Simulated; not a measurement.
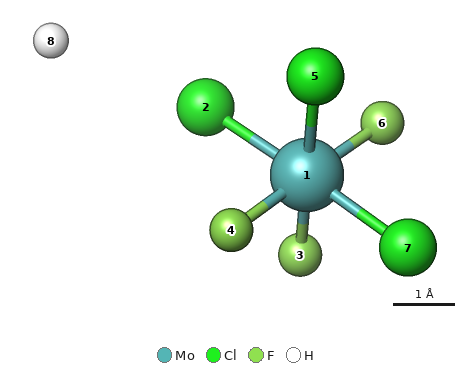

**Figure 1.** The starting structure (ball-and-stick view, seen at a tilt; atoms are numbered from 1 in the order of the input). Sticks mark near contacts. Bond lengths as drawn: Cl–Mo 2.30 to 2.31 Å and F–Mo 1.85 to 1.86 Å.

**Molecular dynamics, with input and output: MoHCl₃F₃ (part 1 of 5)**

MoHCl₃F₃, multiplicity 2, computed with UKS PBE/def2-SVP.

It belongs to a series of runs on one base structure; here: dynamics from the highest image of the converged band. Figures and captions count atoms from 1; the log counts them from 0 in places.

## The input
```yaml
crystal:
  periodic: [false, false, false]
  atoms:
    - { symbol: Mo, position_ang: [-0.095232, 0.0, -0.164168] }
    - { symbol: Cl, position_ang: [-0.230672, 0.0, 2.138518] }
    - { symbol: F, position_ang: [1.759907, 0.0, -0.008836] }
    - { symbol: F, position_ang: [-0.059308, 1.852718, -0.161119] }
    - { symbol: Cl, position_ang: [-2.382526, 0.0, -0.355514] }
    - { symbol: F, position_ang: [-0.059308, -1.852718, -0.161119] }
    - { symbol: Cl, position_ang: [0.154037, 0.0, -2.457185] }
    - { symbol: H, position_ang: [0.373101, 0.0, 5.649423] }
magnetization:
  spin_polarized: true
  initial_magnetization: 1
basis:
  gaussian: { orbitals: def2-SVP }
hamiltonian:
  xc: pbe
md:
  timestep: 0.5
  n_steps: 167
  ensemble: nve
  temperature: 300.0
  initial_velocities: maxwell_boltzmann
  seed: 11194
```

Run on 4 threads of Arm Neoverse V1, 24 GiB of memory available, shared host.

Command:
```bash
dft run input.yaml --threads 4 --pin off --max-ram 5120MiB --backend cpu --events-out ev --progress --plain --runs-dir out
```

## Log
```
Engine: dft, aarch64-unknown-linux-gnu
Functional definition: PBE
  parameter kappa = 0.804
  parameter beta = 0.06672455060314922
  exchange = pbe_x(kappa = kappa, mu = beta*pi^2/3)
  correlation = pbe_c(beta = beta)
1390 factors; their error is unknown
mean field evaluation 1: about -47545.7862 eV, gradient 4.8e1 eV
mean field evaluation 2: about -47252.8163 eV, gradient 2.5e2 eV
mean field evaluation 4: about -47546.2937 eV, gradient 4.2e1 eV
mean field evaluation 8: about -47554.1880 eV, gradient 1.8e0 eV
mean field evaluation 16: about -47554.1330 eV, gradient 7.6e-4 eV
mean field evaluation 32: about -47554.1016 eV, gradient 1.2e0 eV
mean field evaluation 64: about -47544.9187 eV, gradient 2.0e1 eV
mean field evaluation 96: about -47552.1588 eV, gradient 1.9e1 eV
mean field -47554.13302838 eV, -1747.5821554438 hartree, gradient 2.3e-5 eV, S^2 0.750002; 4 other end points of the search recorded, 0 dependent functions left out
the calculation of the forces begins
reference -47554.13310953 eV, -1747.5821584263 hartree; 47, 46 occupied and 85, 86 virtual orbitals, 1390 factors
md step     0: t =     0.00 fs  T =   300.0 K  F+E_penalty+E_count = -47554.13302838 eV  E_kin = 0.232668 eV  conserved = -47553.90036038 eV  (329 SCF iters)
these checks for a lower state are left out or cut short: starts, cluster_reference, orbital_swaps, neighbouring_geometries, increment
1390 factors; their error is unknown
mean field -47554.13288960 eV, -1747.5821503439 hartree, gradient 1.5e-5 eV, S^2 0.750002; 0 other end points of the search recorded, 0 dependent functions left out
the calculation of the forces begins
reference -47554.13297073 eV, -1747.5821533251 hartree; 47, 46 occupied and 85, 86 virtual orbitals, 1390 factors
md step     1: t =     0.50 fs  T =   299.8 K  F+E_penalty+E_count = -47554.13288960 eV  E_kin = 0.232529 eV  conserved = -47553.90036034 eV  (32 SCF iters)
[... from here on the SCF iterations and repeated set-up lines of each step are left out, up to the last step ...]
md step     2: t =     1.00 fs  T =   299.3 K  F+E_penalty+E_count = -47554.13249448 eV  E_kin = 0.232135 eV  conserved = -47553.90035963 eV  (32 SCF iters)
md step     3: t =     1.50 fs  T =   298.5 K  F+E_penalty+E_count = -47554.13184777 eV  E_kin = 0.231489 eV  conserved = -47553.90035921 eV  (32 SCF iters)
md step     4: t =     2.00 fs  T =   297.3 K  F+E_penalty+E_count = -47554.13095577 eV  E_kin = 0.230597 eV  conserved = -47553.90035861 eV  (31 SCF iters)
md step     5: t =     2.50 fs  T =   295.9 K  F+E_penalty+E_count = -47554.12982813 eV  E_kin = 0.229470 eV  conserved = -47553.90035784 eV  (31 SCF iters)
md step     6: t =     3.00 fs  T =   294.1 K  F+E_penalty+E_count = -47554.12847729 eV  E_kin = 0.228120 eV  conserved = -47553.90035690 eV  (32 SCF iters)
md step     7: t =     3.50 fs  T =   292.1 K  F+E_penalty+E_count = -47554.12691831 eV  E_kin = 0.226563 eV  conserved = -47553.90035580 eV  (30 SCF iters)
md step     8: t =     4.00 fs  T =   289.9 K  F+E_penalty+E_count = -47554.12516875 eV  E_kin = 0.224814 eV  conserved = -47553.90035457 eV  (31 SCF iters)
md step     9: t =     4.50 fs  T =   287.4 K  F+E_penalty+E_count = -47554.12324829 eV  E_kin = 0.222895 eV  conserved = -47553.90035321 eV  (31 SCF iters)
md step    10: t =     5.00 fs  T =   284.7 K  F+E_penalty+E_count = -47554.12117855 eV  E_kin = 0.220827 eV  conserved = -47553.90035176 eV  (31 SCF iters)
md step    11: t =     5.50 fs  T =   281.9 K  F+E_penalty+E_count = -47554.11898269 eV  E_kin = 0.218632 eV  conserved = -47553.90035020 eV  (30 SCF iters)
md step    12: t =     6.00 fs  T =   278.9 K  F+E_penalty+E_count = -47554.11668560 eV  E_kin = 0.216337 eV  conserved = -47553.90034909 eV  (32 SCF iters)
md step    13: t =     6.50 fs  T =   275.9 K  F+E_penalty+E_count = -47554.11431150 eV  E_kin = 0.213964 eV  conserved = -47553.90034748 eV  (31 SCF iters)
md step    14: t =     7.00 fs  T =   272.8 K  F+E_penalty+E_count = -47554.11188640 eV  E_kin = 0.211541 eV  conserved = -47553.90034587 eV  (31 SCF iters)
md step    15: t =     7.50 fs  T =   269.6 K  F+E_penalty+E_count = -47554.10943584 eV  E_kin = 0.209092 eV  conserved = -47553.90034428 eV  (32 SCF iters)
md step    16: t =     8.00 fs  T =   266.4 K  F+E_penalty+E_count = -47554.10698493 eV  E_kin = 0.206642 eV  conserved = -47553.90034282 eV  (31 SCF iters)
md step    17: t =     8.50 fs  T =   263.3 K  F+E_penalty+E_count = -47554.10455769 eV  E_kin = 0.204216 eV  conserved = -47553.90034138 eV  (31 SCF iters)
md step    18: t =     9.00 fs  T =   260.2 K  F+E_penalty+E_count = -47554.10217700 eV  E_kin = 0.201837 eV  conserved = -47553.90034005 eV  (30 SCF iters)
md step    19: t =     9.50 fs  T =   257.3 K  F+E_penalty+E_count = -47554.09986394 eV  E_kin = 0.199525 eV  conserved = -47553.90033884 eV  (31 SCF iters)
md step    20: t =    10.00 fs  T =   254.4 K  F+E_penalty+E_count = -47554.09763792 eV  E_kin = 0.197300 eV  conserved = -47553.90033809 eV  (31 SCF iters)
md step    21: t =    10.50 fs  T =   251.7 K  F+E_penalty+E_count = -47554.09551497 eV  E_kin = 0.195178 eV  conserved = -47553.90033720 eV  (32 SCF iters)
md step    22: t =    11.00 fs  T =   249.1 K  F+E_penalty+E_count = -47554.09350940 eV  E_kin = 0.193173 eV  conserved = -47553.90033645 eV  (31 SCF iters)
md step    23: t =    11.50 fs  T =   246.7 K  F+E_penalty+E_count = -47554.09163246 eV  E_kin = 0.191297 eV  conserved = -47553.90033593 eV  (31 SCF iters)
md step    24: t =    12.00 fs  T =   244.4 K  F+E_penalty+E_count = -47554.08989230 eV  E_kin = 0.189557 eV  conserved = -47553.90033561 eV  (31 SCF iters)
md step    25: t =    12.50 fs  T =   242.4 K  F+E_penalty+E_count = -47554.08829399 eV  E_kin = 0.187959 eV  conserved = -47553.90033548 eV  (31 SCF iters)
md step    26: t =    13.00 fs  T =   240.5 K  F+E_penalty+E_count = -47554.08683957 eV  E_kin = 0.186504 eV  conserved = -47553.90033559 eV  (31 SCF iters)
md step    27: t =    13.50 fs  T =   238.8 K  F+E_penalty+E_count = -47554.08552781 eV  E_kin = 0.185192 eV  conserved = -47553.90033584 eV  (31 SCF iters)
md step    28: t =    14.00 fs  T =   237.3 K  F+E_penalty+E_count = -47554.08435470 eV  E_kin = 0.184018 eV  conserved = -47553.90033627 eV  (32 SCF iters)
md step    29: t =    14.50 fs  T =   235.9 K  F+E_penalty+E_count = -47554.08331336 eV  E_kin = 0.182977 eV  conserved = -47553.90033685 eV  (30 SCF iters)
md step    30: t =    15.00 fs  T =   234.7 K  F+E_penalty+E_count = -47554.08239426 eV  E_kin = 0.182057 eV  conserved = -47553.90033753 eV  (32 SCF iters)
md step    31: t =    15.50 fs  T =   233.7 K  F+E_penalty+E_count = -47554.08158572 eV  E_kin = 0.181247 eV  conserved = -47553.90033839 eV  (32 SCF iters)
md step    32: t =    16.00 fs  T =   232.8 K  F+E_penalty+E_count = -47554.08087387 eV  E_kin = 0.180535 eV  conserved = -47553.90033935 eV  (30 SCF iters)
md step    33: t =    16.50 fs  T =   232.0 K  F+E_penalty+E_count = -47554.08024324 eV  E_kin = 0.179903 eV  conserved = -47553.90034039 eV  (32 SCF iters)
md step    34: t =    17.00 fs  T =   231.2 K  F+E_penalty+E_count = -47554.07967705 eV  E_kin = 0.179336 eV  conserved = -47553.90034148 eV  (32 SCF iters)
md step    35: t =    17.50 fs  T =   230.6 K  F+E_penalty+E_count = -47554.07915758 eV  E_kin = 0.178815 eV  conserved = -47553.90034261 eV  (31 SCF iters)
md step    36: t =    18.00 fs  T =   229.9 K  F+E_penalty+E_count = -47554.07866662 eV  E_kin = 0.178323 eV  conserved = -47553.90034374 eV  (31 SCF iters)
md step    37: t =    18.50 fs  T =   229.3 K  F+E_penalty+E_count = -47554.07818528 eV  E_kin = 0.177841 eV  conserved = -47553.90034437 eV  (32 SCF iters)
md step    38: t =    19.00 fs  T =   228.7 K  F+E_penalty+E_count = -47554.07769641 eV  E_kin = 0.177351 eV  conserved = -47553.90034545 eV  (30 SCF iters)
md step    39: t =    19.50 fs  T =   228.0 K  F+E_penalty+E_count = -47554.07718197 eV  E_kin = 0.176836 eV  conserved = -47553.90034646 eV  (32 SCF iters)
md step    40: t =    20.00 fs  T =   227.3 K  F+E_penalty+E_count = -47554.07662526 eV  E_kin = 0.176278 eV  conserved = -47553.90034730 eV  (31 SCF iters)
md step    41: t =    20.50 fs  T =   226.5 K  F+E_penalty+E_count = -47554.07601107 eV  E_kin = 0.175663 eV  conserved = -47553.90034811 eV  (32 SCF iters)
md step    42: t =    21.00 fs  T =   225.6 K  F+E_penalty+E_count = -47554.07532550 eV  E_kin = 0.174977 eV  conserved = -47553.90034884 eV  (31 SCF iters)
md step    43: t =    21.50 fs  T =   224.6 K  F+E_penalty+E_count = -47554.07455640 eV  E_kin = 0.174207 eV  conserved = -47553.90034945 eV  (31 SCF iters)
md step    44: t =    22.00 fs  T =   223.5 K  F+E_penalty+E_count = -47554.07369361 eV  E_kin = 0.173344 eV  conserved = -47553.90034993 eV  (30 SCF iters)
md step    45: t =    22.50 fs  T =   222.3 K  F+E_penalty+E_count = -47554.07272948 eV  E_kin = 0.172379 eV  conserved = -47553.90035075 eV  (31 SCF iters)
md step    46: t =    23.00 fs  T =   220.9 K  F+E_penalty+E_count = -47554.07165714 eV  E_kin = 0.171306 eV  conserved = -47553.90035095 eV  (31 SCF iters)
md step    47: t =    23.50 fs  T =   219.4 K  F+E_penalty+E_count = -47554.07047342 eV  E_kin = 0.170122 eV  conserved = -47553.90035101 eV  (31 SCF iters)
md step    48: t =    24.00 fs  T =   217.7 K  F+E_penalty+E_count = -47554.06917691 eV  E_kin = 0.168826 eV  conserved = -47553.90035092 eV  (31 SCF iters)
md step    49: t =    24.50 fs  T =   215.9 K  F+E_penalty+E_count = -47554.06776882 eV  E_kin = 0.167418 eV  conserved = -47553.90035106 eV  (31 SCF iters)
md step    50: t =    25.00 fs  T =   213.9 K  F+E_penalty+E_count = -47554.06625149 eV  E_kin = 0.165901 eV  conserved = -47553.90035074 eV  (30 SCF iters)
md step    51: t =    25.50 fs  T =   211.8 K  F+E_penalty+E_count = -47554.06463035 eV  E_kin = 0.164280 eV  conserved = -47553.90035028 eV  (30 SCF iters)
md step    52: t =    26.00 fs  T =   209.6 K  F+E_penalty+E_count = -47554.06291249 eV  E_kin = 0.162563 eV  conserved = -47553.90034969 eV  (30 SCF iters)
md step    53: t =    26.50 fs  T =   207.3 K  F+E_penalty+E_count = -47554.06110682 eV  E_kin = 0.160758 eV  conserved = -47553.90034901 eV  (29 SCF iters)
md step    54: t =    27.00 fs  T =   204.9 K  F+E_penalty+E_count = -47554.05922386 eV  E_kin = 0.158876 eV  conserved = -47553.90034822 eV  (31 SCF iters)
md step    55: t =    27.50 fs  T =   202.3 K  F+E_penalty+E_count = -47554.05727562 eV  E_kin = 0.156928 eV  conserved = -47553.90034738 eV  (31 SCF iters)
md step    56: t =    28.00 fs  T =   199.8 K  F+E_penalty+E_count = -47554.05527529 eV  E_kin = 0.154929 eV  conserved = -47553.90034647 eV  (31 SCF iters)
md step    57: t =    28.50 fs  T =   197.1 K  F+E_penalty+E_count = -47554.05323711 eV  E_kin = 0.152892 eV  conserved = -47553.90034552 eV  (30 SCF iters)
md step    58: t =    29.00 fs  T =   194.5 K  F+E_penalty+E_count = -47554.05117608 eV  E_kin = 0.150832 eV  conserved = -47553.90034453 eV  (31 SCF iters)
md step    59: t =    29.50 fs  T =   191.8 K  F+E_penalty+E_count = -47554.04910774 eV  E_kin = 0.148764 eV  conserved = -47553.90034353 eV  (31 SCF iters)
md step    60: t =    30.00 fs  T =   189.2 K  F+E_penalty+E_count = -47554.04704799 eV  E_kin = 0.146705 eV  conserved = -47553.90034252 eV  (31 SCF iters)
md step    61: t =    30.50 fs  T =   186.5 K  F+E_penalty+E_count = -47554.04501275 eV  E_kin = 0.144671 eV  conserved = -47553.90034153 eV  (30 SCF iters)
md step    62: t =    31.00 fs  T =   184.0 K  F+E_penalty+E_count = -47554.04301784 eV  E_kin = 0.142677 eV  conserved = -47553.90034056 eV  (31 SCF iters)
md step    63: t =    31.50 fs  T =   181.5 K  F+E_penalty+E_count = -47554.04107870 eV  E_kin = 0.140739 eV  conserved = -47553.90033962 eV  (31 SCF iters)
md step    64: t =    32.00 fs  T =   179.1 K  F+E_penalty+E_count = -47554.03921019 eV  E_kin = 0.138871 eV  conserved = -47553.90033873 eV  (30 SCF iters)
md step    65: t =    32.50 fs  T =   176.8 K  F+E_penalty+E_count = -47554.03742642 eV  E_kin = 0.137089 eV  conserved = -47553.90033791 eV  (31 SCF iters)
md step    66: t =    33.00 fs  T =   174.6 K  F+E_penalty+E_count = -47554.03574050 eV  E_kin = 0.135403 eV  conserved = -47553.90033716 eV  (31 SCF iters)
md step    67: t =    33.50 fs  T =   172.6 K  F+E_penalty+E_count = -47554.03416444 eV  E_kin = 0.133828 eV  conserved = -47553.90033649 eV  (31 SCF iters)
md step    68: t =    34.00 fs  T =   170.7 K  F+E_penalty+E_count = -47554.03270895 eV  E_kin = 0.132373 eV  conserved = -47553.90033591 eV  (32 SCF iters)
md step    69: t =    34.50 fs  T =   169.0 K  F+E_penalty+E_count = -47554.03138335 eV  E_kin = 0.131048 eV  conserved = -47553.90033543 eV  (30 SCF iters)
md step    70: t =    35.00 fs  T =   167.4 K  F+E_penalty+E_count = -47554.03019537 eV  E_kin = 0.129860 eV  conserved = -47553.90033504 eV  (32 SCF iters)
md step    71: t =    35.50 fs  T =   166.1 K  F+E_penalty+E_count = -47554.02915115 eV  E_kin = 0.128816 eV  conserved = -47553.90033477 eV  (32 SCF iters)
md step    72: t =    36.00 fs  T =   164.9 K  F+E_penalty+E_count = -47554.02825508 eV  E_kin = 0.127920 eV  conserved = -47553.90033461 eV  (32 SCF iters)
md step    73: t =    36.50 fs  T =   164.0 K  F+E_penalty+E_count = -47554.02750978 eV  E_kin = 0.127175 eV  conserved = -47553.90033456 eV  (32 SCF iters)
md step    74: t =    37.00 fs  T =   163.2 K  F+E_penalty+E_count = -47554.02691604 eV  E_kin = 0.126581 eV  conserved = -47553.90033463 eV  (33 SCF iters)
md step    75: t =    37.50 fs  T =   162.6 K  F+E_penalty+E_count = -47554.02647282 eV  E_kin = 0.126138 eV  conserved = -47553.90033481 eV  (32 SCF iters)
md step    76: t =    38.00 fs  T =   162.3 K  F+E_penalty+E_count = -47554.02617722 eV  E_kin = 0.125842 eV  conserved = -47553.90033511 eV  (31 SCF iters)
md step    77: t =    38.50 fs  T =   162.1 K  F+E_penalty+E_count = -47554.02602453 eV  E_kin = 0.125689 eV  conserved = -47553.90033551 eV  (31 SCF iters)
md step    78: t =    39.00 fs  T =   162.0 K  F+E_penalty+E_count = -47554.02600826 eV  E_kin = 0.125672 eV  conserved = -47553.90033602 eV  (32 SCF iters)
md step    79: t =    39.50 fs  T =   162.2 K  F+E_penalty+E_count = -47554.02612020 eV  E_kin = 0.125784 eV  conserved = -47553.90033667 eV  (32 SCF iters)
md step    80: t =    40.00 fs  T =   162.5 K  F+E_penalty+E_count = -47554.02635042 eV  E_kin = 0.126013 eV  conserved = -47553.90033738 eV  (33 SCF iters)
md step    81: t =    40.50 fs  T =   162.9 K  F+E_penalty+E_count = -47554.02668753 eV  E_kin = 0.126349 eV  conserved = -47553.90033818 eV  (32 SCF iters)
md step    82: t =    41.00 fs  T =   163.5 K  F+E_penalty+E_count = -47554.02711867 eV  E_kin = 0.126780 eV  conserved = -47553.90033907 eV  (33 SCF iters)
md step    83: t =    41.50 fs  T =   164.1 K  F+E_penalty+E_count = -47554.02762967 eV  E_kin = 0.127290 eV  conserved = -47553.90034001 eV  (33 SCF iters)
md step    84: t =    42.00 fs  T =   164.9 K  F+E_penalty+E_count = -47554.02820522 eV  E_kin = 0.127864 eV  conserved = -47553.90034103 eV  (33 SCF iters)
md step    85: t =    42.50 fs  T =   165.7 K  F+E_penalty+E_count = -47554.02882900 eV  E_kin = 0.128487 eV  conserved = -47553.90034210 eV  (33 SCF iters)
md step    86: t =    43.00 fs  T =   166.5 K  F+E_penalty+E_count = -47554.02948390 eV  E_kin = 0.129141 eV  conserved = -47553.90034321 eV  (33 SCF iters)
md step    87: t =    43.50 fs  T =   167.4 K  F+E_penalty+E_count = -47554.03015182 eV  E_kin = 0.129808 eV  conserved = -47553.90034400 eV  (32 SCF iters)
md step    88: t =    44.00 fs  T =   168.2 K  F+E_penalty+E_count = -47554.03081530 eV  E_kin = 0.130470 eV  conserved = -47553.90034515 eV  (33 SCF iters)
md step    89: t =    44.50 fs  T =   169.1 K  F+E_penalty+E_count = -47554.03145572 eV  E_kin = 0.131109 eV  conserved = -47553.90034640 eV  (32 SCF iters)
md step    90: t =    45.00 fs  T =   169.8 K  F+E_penalty+E_count = -47554.03205462 eV  E_kin = 0.131707 eV  conserved = -47553.90034760 eV  (33 SCF iters)
md step    91: t =    45.50 fs  T =   170.5 K  F+E_penalty+E_count = -47554.03259385 eV  E_kin = 0.132245 eV  conserved = -47553.90034872 eV  (32 SCF iters)
md step    92: t =    46.00 fs  T =   171.1 K  F+E_penalty+E_count = -47554.03305585 eV  E_kin = 0.132706 eV  conserved = -47553.90034979 eV  (33 SCF iters)
md step    93: t =    46.50 fs  T =   171.6 K  F+E_penalty+E_count = -47554.03342368 eV  E_kin = 0.133073 eV  conserved = -47553.90035080 eV  (33 SCF iters)
md step    94: t =    47.00 fs  T =   171.9 K  F+E_penalty+E_count = -47554.03368137 eV  E_kin = 0.133330 eV  conserved = -47553.90035174 eV  (31 SCF iters)
md step    95: t =    47.50 fs  T =   172.1 K  F+E_penalty+E_count = -47554.03381409 eV  E_kin = 0.133461 eV  conserved = -47553.90035260 eV  (32 SCF iters)
md step    96: t =    48.00 fs  T =   172.1 K  F+E_penalty+E_count = -47554.03380787 eV  E_kin = 0.133455 eV  conserved = -47553.90035285 eV  (32 SCF iters)
md step    97: t =    48.50 fs  T =   171.9 K  F+E_penalty+E_count = -47554.03365187 eV  E_kin = 0.133298 eV  conserved = -47553.90035350 eV  (33 SCF iters)
md step    98: t =    49.00 fs  T =   171.5 K  F+E_penalty+E_count = -47554.03333548 eV  E_kin = 0.132981 eV  conserved = -47553.90035399 eV  (33 SCF iters)
md step    99: t =    49.50 fs  T =   170.8 K  F+E_penalty+E_count = -47554.03285061 eV  E_kin = 0.132496 eV  conserved = -47553.90035439 eV  (34 SCF iters)
md step   100: t =    50.00 fs  T =   170.0 K  F+E_penalty+E_count = -47554.03219122 eV  E_kin = 0.131837 eV  conserved = -47553.90035465 eV  (34 SCF iters)
md step   101: t =    50.50 fs  T =   168.9 K  F+E_penalty+E_count = -47554.03135351 eV  E_kin = 0.130999 eV  conserved = -47553.90035476 eV  (34 SCF iters)
md step   102: t =    51.00 fs  T =   167.6 K  F+E_penalty+E_count = -47554.03033614 eV  E_kin = 0.129981 eV  conserved = -47553.90035485 eV  (34 SCF iters)
md step   103: t =    51.50 fs  T =   166.1 K  F+E_penalty+E_count = -47554.02913981 eV  E_kin = 0.128785 eV  conserved = -47553.90035467 eV  (35 SCF iters)
md step   104: t =    52.00 fs  T =   164.3 K  F+E_penalty+E_count = -47554.02776801 eV  E_kin = 0.127414 eV  conserved = -47553.90035433 eV  (34 SCF iters)
md step   105: t =    52.50 fs  T =   162.3 K  F+E_penalty+E_count = -47554.02622655 eV  E_kin = 0.125873 eV  conserved = -47553.90035384 eV  (34 SCF iters)
md step   106: t =    53.00 fs  T =   160.1 K  F+E_penalty+E_count = -47554.02452313 eV  E_kin = 0.124170 eV  conserved = -47553.90035271 eV  (34 SCF iters)
md step   107: t =    53.50 fs  T =   157.7 K  F+E_penalty+E_count = -47554.02266978 eV  E_kin = 0.122317 eV  conserved = -47553.90035244 eV  (34 SCF iters)
md step   108: t =    54.00 fs  T =   155.1 K  F+E_penalty+E_count = -47554.02067770 eV  E_kin = 0.120326 eV  conserved = -47553.90035154 eV  (34 SCF iters)
```

The PBE/def2-SVP dynamics run behind this (8 atoms in its input) took 13 min of wall time on 4 threads of Arm Neoverse V1. The machine was shared, and the program was a development build.
